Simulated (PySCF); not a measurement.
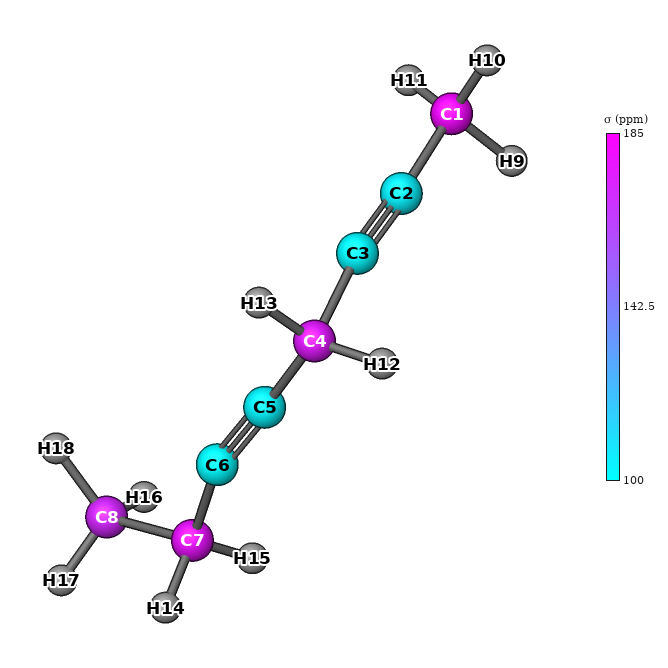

Atoms are coloured by their isotropic NMR shieldings (C only, the others grey). Geometry: a frame of a GFN2-xTB molecular-dynamics simulation, not a minimum. Level of theory: GIAO PBE0/pcSseg-1 NMR shielding, non-relativistic, gas phase (PySCF 2.14.0).

**Which C atom is the most shielded (lowest chemical shift)?**

C1 (181.3 ppm).

**Which C atom is the least shielded (highest chemical shift)?**

C6 (101.2 ppm).

**How wide is the range of C shifts?**

80.1 ppm.

List the isotropic NMR shieldings of the C atoms.

```csv
atom,σ (ppm)
C1,181.3
C2,104.0
C3,102.2
C4,175.1
C5,103.3
C6,101.2
C7,177.8
C8,170.8
```

Run time: the PBE0/pcSseg-1 NMR shielding run behind this (18 atoms in its input) took 63 s on one thread (processor not recorded).
